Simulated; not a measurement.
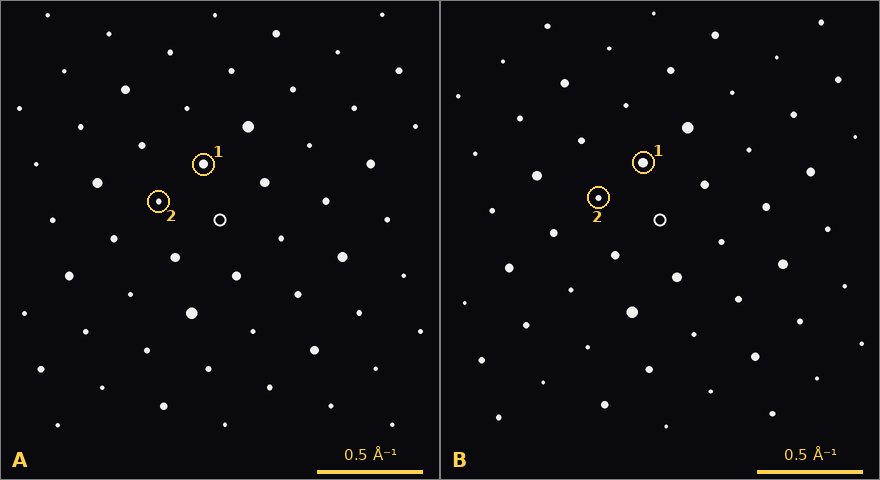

Kinematic electron diffraction patterns (120 kV, B = 0.5 Å², same scale) along [010] of the run's own cell, for the start and the end of one relaxation of NbGa2 with DFT PBE, scalar-relativistic, plane waves, PAW. k mesh 14×14×14. The start is a generated model structure, and the relaxation ends in the nearest stationary point of its symmetry, not necessarily the ground state. Spot 1 is -1 0 1 and spot 2 is 0 0 1 in both.

Start structure:

```yaml
crystal:
  lattice:
    - [-2.16601, 2.34703, 2.94473]
    - [2.16601, -2.34703, 2.94473]
    - [2.16601, 2.34703, -2.94473]
  atoms:
    - { symbol: Nb, position: [0.00000, 0.00000, 0.00000] }
    - { symbol: Ga, position: [0.73019, 0.23019, 0.50000] }
    - { symbol: Ga, position: [0.26981, 0.76981, 0.50000] }
```

Q: Which pattern belongs to the start structure, and which to the relaxed one?

A: B is the start: its cell gives d(1) = 3.490 Å, d(2) = 3.184 Å and an angle of 53.7°. A is the relaxed structure, with d(1) = 3.574 Å (+2.4 %), d(2) = 3.251 Å (+2.1 %) and 56.7°.

Q: Name reflections whose intensity changes strongly on relaxation.

A: 3 0 0 goes from 11 to 4.2 % of the strongest spot; 3 0 -2 goes from 15 to 6.5 % of the strongest spot.

Q: Summarise the relaxation behind the change.

A: The volume changed by +0.3 % to 20.02 Å³ an atom; with the mean shift removed, the atoms moved by up to 0.11 Å relative to the cell; the space group went from Immm (No. 71) to I4/mmm (No. 139); the free energy fell by 2.1 meV an atom. Relaxed cell: a = 4.317 Å, b = 4.317 Å, c = 4.317 Å, α = 115.66°, β = 115.68°, γ = 97.68°.

The PBE cell relaxation behind this (3 atoms in its input) took 5.7 min of wall time on one thread of Arm Neoverse V1, with a peak memory of 0.74 GiB. Command: `dft run input.yaml --threads 1 --pin off --max-ram 2560MiB --backend cpu --events-out ev --progress --plain --runs-dir out`. The host was shared, so the time is rough. The program was a development build.
